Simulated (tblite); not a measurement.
Geometry relaxation of C₅H₅N

System: C₅H₅N, SMILES c1ccncc1.
Method: GFN2-xTB geometry optimisation, gas phase (tblite 0.8.0).

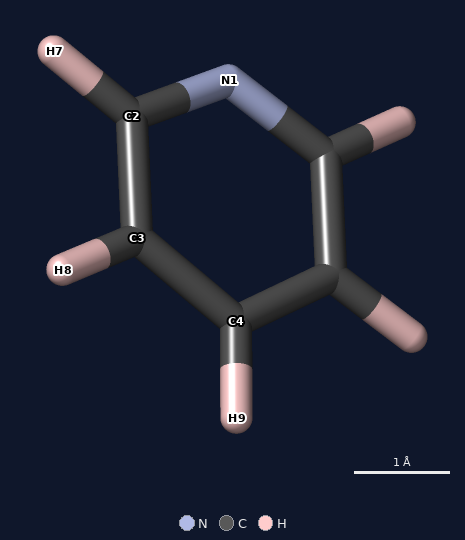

*The input geometry (stick view, seen at a tilt; atoms are numbered from 1 in the order of the input).*

Bond lengths as drawn: C–C 1.37 to 1.40 Å, C–H 1.06 to 1.11 Å and C–N 1.33 to 1.34 Å.

## The input
```
{"job": {"kind": "relax", "xc": "GFN2-xTB", "basis": "xTB"}, "charge": 0, "multiplicity": 1}
N     -1.530400    -0.261000     0.000600
C     -0.725900    -1.326800    -0.007900
C      0.656700    -1.079700     0.012700
C      1.160700     0.220200    -0.025200
C      0.256700     1.245400    -0.001900
C     -1.096800     0.998000    -0.016600
H     -1.112100    -2.348200     0.015300
H      1.332700    -1.903400     0.021600
H      2.259300     0.371000    -0.009900
H      0.597700     2.282300    -0.019200
H     -1.787900     1.807500    -0.021400
```

The first line tells a small driver script what to run in tblite; the rest is the geometry in Å.

Machine: 1 CPU thread, shared host.

Run as:
```bash
OMP_NUM_THREADS=1 python <driver script> task.json out
```

## Log
```
step      E/eV     max force
  0    -439.24292    2.186
  1    -439.37317    1.100
  2    -439.42180    0.837
  3    -439.44923    0.354
  4    -439.45612    0.253
  5    -439.46066    0.217
  6    -439.46332    0.213
  7    -439.46544    0.112
  8    -439.46619    0.091
  9    -439.46651    0.051
 10    -439.46664    0.031
 11    -439.46671    0.020
 12    -439.46674    0.024
 13    -439.46678    0.020
 14    -439.46680    0.012
 15    -439.46681    0.007
```

## Trajectory as extended XYZ (Å, eV, eV/Å), 16 frames, from step=0 to step=15
```
11
Properties=species:S:1:pos:R:3:forces:R:3 step=0 energy=-439.24292
N    -1.5304   -0.2610    0.0006   -1.3000  -0.4850  -0.1870
C    -0.7259   -1.3268   -0.0079    1.0790   1.8840   0.2570
C     0.6567   -1.0797    0.0127   -0.3160  -0.1980  -0.2430
C     1.1607    0.2202   -0.0252    0.6470  -1.0970   0.3250
C     0.2567    1.2454   -0.0019    0.4830   1.6920  -0.2620
C    -1.0968    0.9980   -0.0166    0.6940  -1.8810   0.1480
H    -1.1121   -2.3482    0.0153   -0.1600   0.6680  -0.0350
H     1.3327   -1.9034    0.0216    0.3830  -0.4420  -0.0030
H     2.2593    0.3710   -0.0099   -0.9100   0.0200  -0.0530
H     0.5977    2.2823   -0.0192    0.0020  -0.2330   0.0310
H    -1.7879    1.8075   -0.0214   -0.6030   0.0730   0.0210
11
Properties=species:S:1:pos:R:3:forces:R:3 step=1 energy=-439.37317
N    -1.5489   -0.2680   -0.0021   -0.6330  -0.3160  -0.1180
C    -0.7105   -1.2999   -0.0042   -0.2640   0.2260   0.1780
C     0.6522   -1.0825    0.0092    0.6720  -0.1500  -0.1420
C     1.1699    0.2045   -0.0205   -0.4140   0.3680   0.2320
C     0.2636    1.2696   -0.0057    0.5110  -0.8260  -0.1800
C    -1.0868    0.9712   -0.0145    0.0220   0.0020   0.0800
H    -1.1144   -2.3387    0.0148    0.1130   1.0940  -0.0370
H     1.3382   -1.9097    0.0216    0.1000  -0.2570  -0.0120
H     2.2463    0.3713   -0.0106   -0.3290  -0.0190  -0.0330
H     0.5978    2.2789   -0.0188    0.2030   0.5160   0.0090
H    -1.7965    1.8085   -0.0211    0.0190  -0.6380   0.0230
11
Properties=species:S:1:pos:R:3:forces:R:3 step=2 energy=-439.42180
N    -1.5631   -0.2744   -0.0045   -0.1540   0.1330  -0.0570
C    -0.7102   -1.2894   -0.0007   -0.0280  -0.0560   0.0970
C     0.6608   -1.0855    0.0062    0.1630  -0.0050  -0.0670
C     1.1664    0.2057   -0.0159    0.0000   0.0040   0.1360
C     0.2729    1.2640   -0.0093   -0.1380  -0.2980  -0.1010
C    -1.0839    0.9640   -0.0128   -0.1000   0.0710   0.0250
H    -1.1134   -2.3202    0.0141    0.0680   0.8340  -0.0230
H     1.3411   -1.9151    0.0214    0.1030  -0.2530  -0.0170
H     2.2381    0.3711   -0.0113   -0.1290   0.0160  -0.0190
H     0.6007    2.2855   -0.0185    0.1080   0.1750   0.0050
H    -1.7986    1.7995   -0.0207    0.1060  -0.6220   0.0210
11
Properties=species:S:1:pos:R:3:forces:R:3 step=3 energy=-439.44923
N    -1.5759   -0.2750   -0.0073    0.3460   0.0730   0.0200
C    -0.7078   -1.2815    0.0038    0.0160   0.2290  -0.0070
C     0.6672   -1.0873    0.0028   -0.0450  -0.1090   0.0290
C     1.1668    0.2033   -0.0099   -0.0500   0.0170   0.0200
C     0.2744    1.2592   -0.0139   -0.1990   0.0340  -0.0050
C    -1.0833    0.9579   -0.0111   -0.0950   0.0790  -0.0380
H    -1.1118   -2.2908    0.0132   -0.0910   0.2390  -0.0050
H     1.3458   -1.9246    0.0209   -0.0220  -0.1020  -0.0240
H     2.2292    0.3715   -0.0122    0.1730   0.0600  -0.0010
H     0.6045    2.2917   -0.0182   -0.0170  -0.1810  -0.0040
H    -1.7984    1.7810   -0.0200   -0.0170  -0.3400   0.0140
11
Properties=species:S:1:pos:R:3:forces:R:3 step=4 energy=-439.45612
N    -1.5740   -0.2747   -0.0078    0.1990   0.1530   0.0330
C    -0.7071   -1.2750    0.0049    0.1290   0.0210  -0.0270
C     0.6686   -1.0898    0.0023   -0.0020   0.0200   0.0470
C     1.1656    0.2033   -0.0080    0.0320  -0.0550  -0.0120
C     0.2725    1.2583   -0.0152   -0.1480   0.0650   0.0210
C    -1.0844    0.9572   -0.0112    0.0340   0.0430  -0.0440
H    -1.1129   -2.2794    0.0129   -0.1300   0.0930  -0.0010
H     1.3466   -1.9286    0.0204   -0.0500  -0.0690  -0.0240
H     2.2296    0.3725   -0.0124    0.1180   0.0590   0.0060
H     0.6053    2.2906   -0.0182   -0.0320  -0.1920  -0.0080
H    -1.7989    1.7709   -0.0196   -0.1500  -0.1380   0.0090
11
Properties=species:S:1:pos:R:3:forces:R:3 step=5 energy=-439.46066
N    -1.5699   -0.2715   -0.0075    0.0830   0.0070   0.0290
C    -0.7042   -1.2710    0.0051    0.0860  -0.0090  -0.0270
C     0.6705   -1.0908    0.0029    0.0500   0.0210   0.0440
C     1.1651    0.2026   -0.0069    0.1070   0.0110  -0.0250
C     0.2692    1.2579   -0.0157    0.0640   0.0110   0.0260
C    -1.0840    0.9578   -0.0122    0.0280   0.0610  -0.0310
H    -1.1162   -2.2698    0.0126   -0.1410  -0.0170   0.0010
H     1.3460   -1.9326    0.0195   -0.0570  -0.0350  -0.0200
H     2.2318    0.3743   -0.0125    0.0160   0.0500   0.0110
H     0.6053    2.2866   -0.0183   -0.0190  -0.1120  -0.0100
H    -1.8026    1.7619   -0.0191   -0.2170   0.0120   0.0030
11
Properties=species:S:1:pos:R:3:forces:R:3 step=6 energy=-439.46332
N    -1.5656   -0.2700   -0.0067   -0.0160  -0.0090   0.0130
C    -0.7015   -1.2689    0.0047    0.0470  -0.0630  -0.0120
C     0.6725   -1.0912    0.0041    0.0850   0.0440   0.0240
C     1.1667    0.2029   -0.0067    0.0750  -0.0050  -0.0180
C     0.2687    1.2574   -0.0154    0.1090  -0.0450   0.0170
C    -1.0837    0.9598   -0.0133    0.0290   0.0210  -0.0100
H    -1.1207   -2.2648    0.0125   -0.1090  -0.0320   0.0010
H     1.3446   -1.9354    0.0187   -0.0370  -0.0290  -0.0150
H     2.2335    0.3763   -0.0123    0.0010   0.0480   0.0120
H     0.6049    2.2824   -0.0186    0.0190   0.0040  -0.0100
H    -1.8085    1.7569   -0.0188   -0.2030   0.0650  -0.0020
11
Properties=species:S:1:pos:R:3:forces:R:3 step=7 energy=-439.46544
N    -1.5616   -0.2685   -0.0059   -0.0580  -0.0540  -0.0050
C    -0.6982   -1.2681    0.0042   -0.0070  -0.0430   0.0070
C     0.6758   -1.0907    0.0055    0.0440  -0.0170  -0.0010
C     1.1693    0.2028   -0.0069    0.0560   0.0100  -0.0040
C     0.2698    1.2561   -0.0149    0.0810  -0.0370   0.0020
C    -1.0832    0.9618   -0.0144   -0.0090   0.0220   0.0140
H    -1.1268   -2.2606    0.0125   -0.0550  -0.0330   0.0000
H     1.3427   -1.9387    0.0176   -0.0040  -0.0210  -0.0090
H     2.2355    0.3791   -0.0119    0.0020   0.0420   0.0110
H     0.6052    2.2789   -0.0191    0.0530   0.0850  -0.0100
H    -1.8176    1.7532   -0.0186   -0.1020   0.0450  -0.0050
11
Properties=species:S:1:pos:R:3:forces:R:3 step=8 energy=-439.46619
N    -1.5607   -0.2687   -0.0056   -0.0340  -0.0140  -0.0100
C    -0.6970   -1.2684    0.0041   -0.0290  -0.0280   0.0130
C     0.6775   -1.0910    0.0061    0.0170  -0.0110  -0.0110
C     1.1714    0.2028   -0.0071    0.0000  -0.0110   0.0040
C     0.2711    1.2555   -0.0147    0.0270   0.0000  -0.0040
C    -1.0832    0.9631   -0.0146   -0.0220  -0.0130   0.0200
H    -1.1301   -2.2598    0.0124   -0.0220  -0.0190   0.0000
H     1.3419   -1.9403    0.0171    0.0150  -0.0250  -0.0060
H     2.2365    0.3810   -0.0116    0.0260   0.0380   0.0090
H     0.6062    2.2788   -0.0194    0.0530   0.0740  -0.0090
H    -1.8227    1.7524   -0.0186   -0.0320   0.0100  -0.0060
11
Properties=species:S:1:pos:R:3:forces:R:3 step=9 energy=-439.46651
N    -1.5609   -0.2690   -0.0057   -0.0090  -0.0080  -0.0060
C    -0.6970   -1.2691    0.0043   -0.0150  -0.0050   0.0100
C     0.6783   -1.0913    0.0061   -0.0200  -0.0260  -0.0110
C     1.1723    0.2025   -0.0071   -0.0050   0.0070   0.0050
C     0.2721    1.2555   -0.0147   -0.0190   0.0220  -0.0040
C    -1.0836    0.9632   -0.0144   -0.0020   0.0010   0.0150
H    -1.1318   -2.2599    0.0124   -0.0070  -0.0130   0.0000
H     1.3419   -1.9414    0.0167    0.0150  -0.0190  -0.0050
H     2.2374    0.3824   -0.0112    0.0170   0.0270   0.0080
H     0.6075    2.2800   -0.0197    0.0390   0.0320  -0.0080
H    -1.8253    1.7524   -0.0187    0.0080  -0.0170  -0.0050
11
Properties=species:S:1:pos:R:3:forces:R:3 step=10 energy=-439.46664
N    -1.5614   -0.2693   -0.0058    0.0130   0.0110   0.0000
C    -0.6972   -1.2695    0.0045   -0.0140  -0.0030   0.0040
C     0.6782   -1.0918    0.0059   -0.0100  -0.0020  -0.0070
C     1.1726    0.2025   -0.0070   -0.0190  -0.0030   0.0040
C     0.2722    1.2559   -0.0147   -0.0130   0.0280  -0.0010
C    -1.0838    0.9633   -0.0139   -0.0060  -0.0080   0.0080
H    -1.1325   -2.2604    0.0124   -0.0020  -0.0070   0.0000
H     1.3422   -1.9421    0.0165    0.0080  -0.0100  -0.0050
H     2.2379    0.3835   -0.0110    0.0030   0.0180   0.0070
H     0.6088    2.2812   -0.0200    0.0230  -0.0020  -0.0070
H    -1.8261    1.7522   -0.0189    0.0170  -0.0230  -0.0030
11
Properties=species:S:1:pos:R:3:forces:R:3 step=11 energy=-439.46671
N    -1.5614   -0.2693   -0.0059    0.0110   0.0040   0.0040
C    -0.6977   -1.2698    0.0047    0.0030   0.0000   0.0000
C     0.6781   -1.0921    0.0057   -0.0110  -0.0010  -0.0030
C     1.1724    0.2025   -0.0069   -0.0100   0.0060   0.0020
C     0.2721    1.2565   -0.0148   -0.0110   0.0090   0.0020
C    -1.0840    0.9631   -0.0136    0.0130   0.0020   0.0010
H    -1.1330   -2.2607    0.0124   -0.0020  -0.0060   0.0010
H     1.3425   -1.9426    0.0163   -0.0010   0.0020  -0.0050
H     2.2382    0.3843   -0.0107   -0.0160   0.0100   0.0060
H     0.6098    2.2817   -0.0203    0.0140  -0.0120  -0.0060
H    -1.8262    1.7517   -0.0190    0.0100  -0.0150  -0.0020
11
Properties=species:S:1:pos:R:3:forces:R:3 step=12 energy=-439.46674
N    -1.5613   -0.2693   -0.0059    0.0090   0.0020   0.0070
C    -0.6978   -1.2699    0.0048    0.0030  -0.0030  -0.0030
C     0.6779   -1.0923    0.0055    0.0010   0.0060   0.0000
C     1.1721    0.2026   -0.0068   -0.0070   0.0010   0.0010
C     0.2719    1.2569   -0.0148    0.0060   0.0010   0.0030
C    -1.0838    0.9631   -0.0134    0.0060   0.0000  -0.0020
H    -1.1333   -2.2609    0.0125   -0.0010  -0.0020   0.0010
H     1.3426   -1.9429    0.0161   -0.0060   0.0090  -0.0060
H     2.2380    0.3850   -0.0104   -0.0220   0.0060   0.0060
H     0.6107    2.2818   -0.0205    0.0090  -0.0130  -0.0050
H    -1.8262    1.7511   -0.0191    0.0030  -0.0060  -0.0020
11
Properties=species:S:1:pos:R:3:forces:R:3 step=13 energy=-439.46678
N    -1.5609   -0.2692   -0.0057    0.0010  -0.0030   0.0070
C    -0.6979   -1.2701    0.0049    0.0050  -0.0040  -0.0030
C     0.6778   -1.0924    0.0054    0.0040   0.0050   0.0010
C     1.1717    0.2027   -0.0067   -0.0020  -0.0010   0.0010
C     0.2719    1.2572   -0.0147    0.0100  -0.0100   0.0020
C    -1.0836    0.9631   -0.0133    0.0060   0.0000  -0.0030
H    -1.1336   -2.2610    0.0125    0.0000   0.0000   0.0010
H     1.3425   -1.9430    0.0158   -0.0060   0.0110  -0.0050
H     2.2375    0.3857   -0.0101   -0.0190   0.0030   0.0050
H     0.6116    2.2817   -0.0208    0.0060  -0.0060  -0.0040
H    -1.8262    1.7505   -0.0192   -0.0050   0.0040  -0.0010
11
Properties=species:S:1:pos:R:3:forces:R:3 step=14 energy=-439.46680
N    -1.5606   -0.2692   -0.0054   -0.0030  -0.0050   0.0060
C    -0.6978   -1.2703    0.0049    0.0020  -0.0020  -0.0020
C     0.6777   -1.0923    0.0053    0.0050   0.0020   0.0010
C     1.1713    0.2028   -0.0065    0.0010  -0.0040   0.0010
C     0.2720    1.2574   -0.0146    0.0080  -0.0090   0.0010
C    -1.0833    0.9631   -0.0132   -0.0020   0.0000  -0.0030
H    -1.1338   -2.2612    0.0125    0.0020   0.0030   0.0000
H     1.3424   -1.9428    0.0154   -0.0030   0.0080  -0.0050
H     2.2367    0.3863   -0.0097   -0.0090   0.0000   0.0050
H     0.6124    2.2814   -0.0212    0.0040  -0.0020  -0.0030
H    -1.8262    1.7501   -0.0193   -0.0060   0.0080  -0.0010
11
Properties=species:S:1:pos:R:3:forces:R:3 step=15 energy=-439.46681
N    -1.5605   -0.2692   -0.0052   -0.0040  -0.0020   0.0040
C    -0.6978   -1.2704    0.0048    0.0000   0.0000   0.0000
C     0.6777   -1.0923    0.0053    0.0010   0.0000   0.0000
C     1.1712    0.2027   -0.0065    0.0010  -0.0030   0.0020
C     0.2721    1.2573   -0.0146    0.0010  -0.0060  -0.0010
C    -1.0832    0.9631   -0.0132   -0.0040   0.0000  -0.0020
H    -1.1338   -2.2612    0.0125    0.0030   0.0020   0.0000
H     1.3423   -1.9426    0.0152    0.0020   0.0030  -0.0050
H     2.2363    0.3866   -0.0094    0.0010  -0.0010   0.0040
H     0.6129    2.2813   -0.0214    0.0020  -0.0010  -0.0030
H    -1.8263    1.7500   -0.0194   -0.0040   0.0060  -0.0010
```

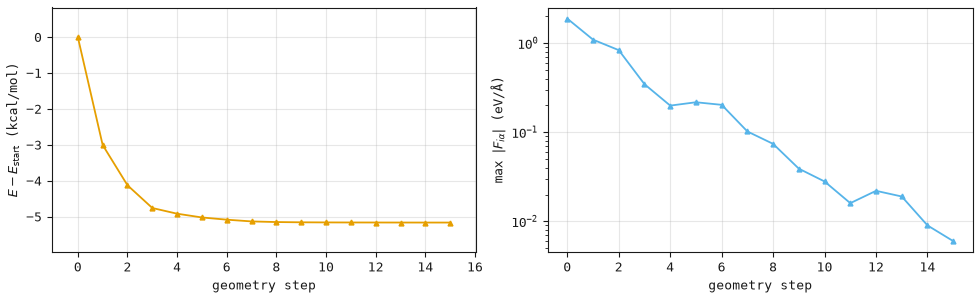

*Progress of the relaxation, step by step (steps are counted from 0).*

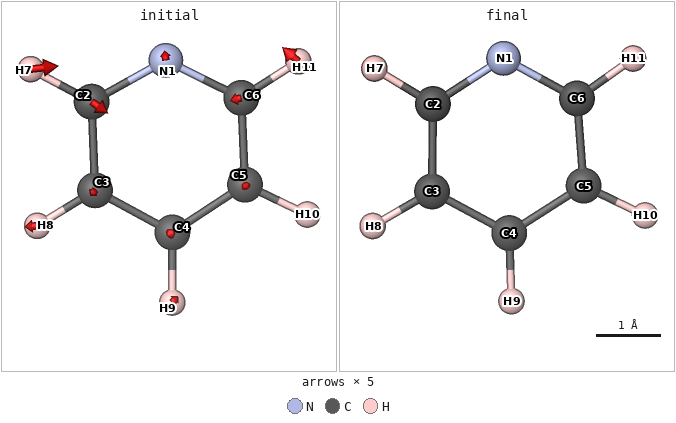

*Before (left) and after (right) the relaxation, at one scale (ball-and-stick view, seen on its broad side). The red arrows give the displacements, magnified 5 times.*

H7 moves most after the best rigid fit: 0.090 Å. Largest moves by element: H 0.090 Å, C 0.064 Å, N 0.032 Å. Distances before and after: C4–H9 1.109 → 1.081 Å, C4–C5 1.367 → 1.386 Å, C6–H11 1.064 → 1.082 Å, C2–C3 1.405 → 1.387 Å. Among the angles that change: N1–C2–H7 122.2° → 115.5°, N1–C2–C3 116.9° → 123.4°, C2–N1–C6 123.9° → 118.1°. After 15 geometry steps the energy has fallen by 5.16 kcal/mol. The largest force component goes from 1.9 to 0.006 eV/Å. (Atoms are counted from 1 in the order of the input.)

## Results in brief

```csv
quantity,value
outcome,converged
total energy,−439.4668 eV
peak memory,0.4 GiB
```

The GFN2-xTB geometry optimisation behind this (11 atoms in its input) needed 0.03 s of wall time on one thread of AMD EPYC 9R45. The machine was shared with other jobs.
